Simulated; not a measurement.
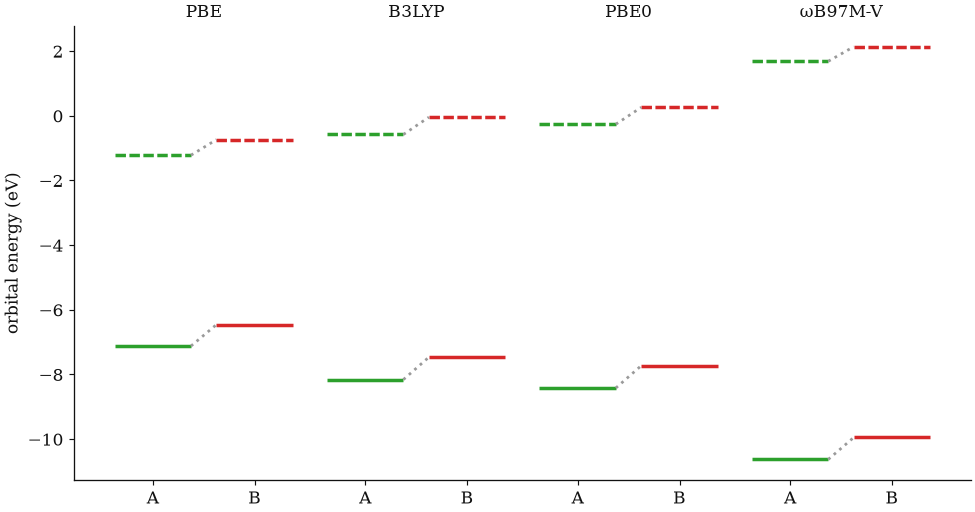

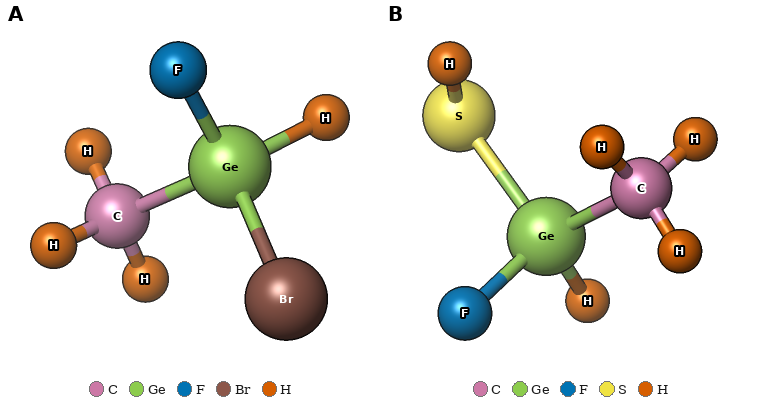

One change: A, CH₄BrFGe (SMILES [CH3][Ge@@H]([F])[Br]), becomes B, CH₅FGeS (SMILES [CH3][Ge@@H]([F])[SH]). Br on Ge is replaced by SH. HOMO (solid) and LUMO (dashed) computed in def2-TZVPP at PBE0-D4/def2-TZVP geometries, both minima by their frequencies, gas phase. Empty levels above zero depend strongly on the basis.

**What does the change do to HOMO and LUMO?**

PBE: the HOMO rises by 0.66 eV, the LUMO rises by 0.48 eV, and the separation goes from 5.90 to 5.72 eV. B3LYP: the HOMO rises by 0.69 eV, the LUMO rises by 0.54 eV, and the separation goes from 7.58 to 7.42 eV. PBE0: the HOMO rises by 0.69 eV, the LUMO rises by 0.52 eV, and the separation goes from 8.16 to 7.99 eV. ωB97M-V: the HOMO rises by 0.68 eV, the LUMO rises by 0.45 eV, and the separation goes from 12.31 to 12.09 eV.

**Do the functionals agree on the effect?**

They agree on the direction for both levels; the HOMO shift lies between 0.66 and 0.69 eV and the LUMO shift between 0.45 and 0.54 eV, while the separations themselves differ by up to 6.4 eV between functionals.
